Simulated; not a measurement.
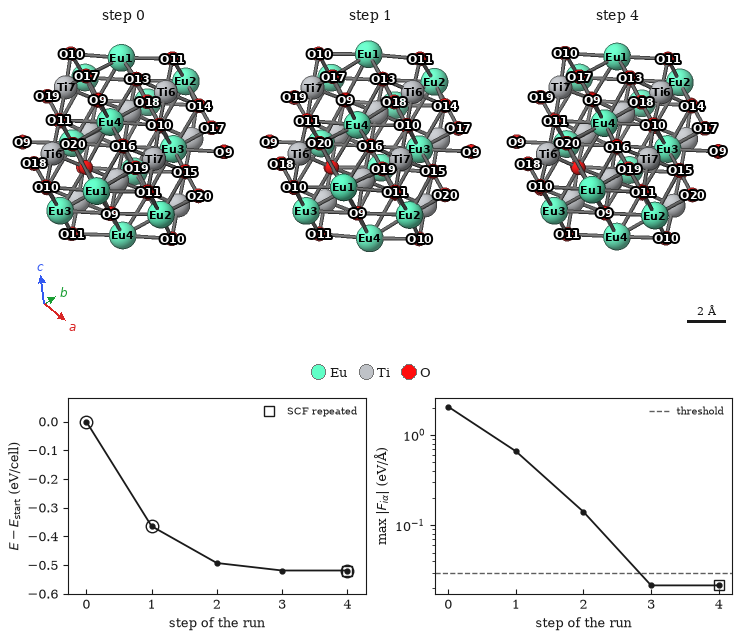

Frames of a relaxation of crystalline EuTiO3 (a generated structure, set up in P1), marked on the history of the run. The picture is a ball-and-stick view of the atoms within 5.8 Å of the atom that moves most (axes of the cell of the calculation), seen slightly off an axis.

These are results of DFT PBE+U, scalar-relativistic, plane waves, PAW, not measurements.

Input file:
```yaml
crystal:
  lattice:
    - [-3.9486618506, 3.9486618506, 3.9486618506]
    - [3.9486618506, -3.9486618506, 3.9486618506]
    - [3.9486618506, 3.9486618506, -3.9486618506]
  atoms:
    - { symbol: Eu, position: [0.48892422, -0.0125953874, 0.4833011268], spin: 7.52 }
    - { symbol: Eu, position: [0.0032096585, 0.503978861, 0.5099366796], spin: 7.52 }
    - { symbol: Eu, position: [0.0041023978, -0.0003851571, 0.0028396603], spin: 7.52 }
    - { symbol: Eu, position: [0.4978571791, 0.508154479, 0.0069013552], spin: 7.52 }
    - { symbol: Ti, position: [0.5048337905, 0.5016222158, 0.4995569299] }
    - { symbol: Ti, position: [-0.0130947401, -0.0001749537, 0.494659141] }
    - { symbol: Ti, position: [-0.0013368603, 0.4940091996, 0.0009461685] }
    - { symbol: Ti, position: [0.5060388337, 0.003678211, 0.0158476481] }
    - { symbol: O, position: [0.507274467, 0.2512231104, 0.2507073535] }
    - { symbol: O, position: [-0.0147149214, 0.744743924, 0.2442020978] }
    - { symbol: O, position: [-0.0102755135, 0.2557811353, 0.7454510943] }
    - { symbol: O, position: [0.5083252334, 0.7552697927, 0.754279581] }
    - { symbol: O, position: [0.7546730183, 0.7674148828, 0.5019094254] }
    - { symbol: O, position: [0.2547946582, 0.2536622584, 0.4976555567] }
    - { symbol: O, position: [0.2457872131, 0.747968984, -0.0002423242] }
    - { symbol: O, position: [0.748170933, 0.2475823723, -0.000777943] }
    - { symbol: O, position: [0.2613759906, 0.5022812684, 0.2645703476] }
    - { symbol: O, position: [0.7425948477, 0.0009347149, 0.2539324605] }
    - { symbol: O, position: [0.7504333488, 0.5080615967, 0.7621798436] }
    - { symbol: O, position: [0.2526641756, -0.0022394829, 0.7462556718] }
basis:
  ecutwfc: 420
  xc_grid: 2
kpoints:
  mp_grid: { grid: [3, 3, 3], shift: [0.0, 0.0, 0.0] }
hamiltonian:
  xc: pbe
  hubbard:
    sites:
      - { species: Eu, l: f, u_eff: 6.0 }
      - { species: Ti, l: d, u_eff: 4.0 }
scf:
  occupations: { method: gaussian, width: 0.02 }
  lower_state_search: "off"
output:
  forces: true
  stress: false
  eigenvalues: true
  populations: true
  hubbard: { sites: [{ species: Eu, l: f }] }
magnetization:
  spin_polarized: true
relax:
  adjacent_minimum: "off"
  f_tol: 0.03
  max_steps: 25
```

Command:
```bash
dft run input.yaml --threads 8 --pin off --max-ram 14336MiB --backend cpu --events-out ev --progress --plain --runs-dir out
```

### Describe the path.

O12 moves most: 0.13 Å roughly along [−3 −2 0]. Largest moves by element: O 0.13 Å, Eu 0.11 Å, Ti 0.10 Å. The cell doesn't change. Near-neighbour distances that change, for instance: Eu1–O19 2.910 → 2.746 Å, Ti6–O13 1.864 → 2.011 Å, Eu1–Ti8 3.568 → 3.422 Å, Eu1–Ti8 (another image) 3.275 → 3.417 Å. Among the angles between lasting bonds that change: Eu1–O12–Ti8 93.6° → 87.7°, Eu1–O12–Eu3 92.7° → 86.8°, Eu4–O12–Ti8 86.6° → 92.5°. The space group stays P1 (No. 1). The energy falls by 0.519 eV per cell of the calculation in 3 accepted moves (4 points after the start). Largest force component: 2.1 eV/Å at the start, 0.022 eV/Å at the end. 1 step only repeated the SCF at the same geometry. The run took 2.1 min on 8 threads of Arm Neoverse V2 (shared host), peak memory 2.1 GiB. From step 0 to 1: Eu1 moves most (0.20 Å), energy −0.364 eV per cell of the calculation. From step 1 to 4: Eu1 moves most (0.15 Å), energy −0.154 eV per cell of the calculation.

```json
{"step": "0", "E − E(0), meV/atom": "0.00", "largest force component, eV/Å": "2.0651", "note": ""}
{"step": "1", "E − E(0), meV/atom": "-18.22", "largest force component, eV/Å": "0.6633", "note": ""}
{"step": "2", "E − E(0), meV/atom": "-24.63", "largest force component, eV/Å": "0.1414", "note": ""}
{"step": "3", "E − E(0), meV/atom": "-25.94", "largest force component, eV/Å": "0.0216", "note": ""}
{"step": "4", "E − E(0), meV/atom": "-25.94", "largest force component, eV/Å": "0.0216", "note": "same geometry, SCF repeated"}
```
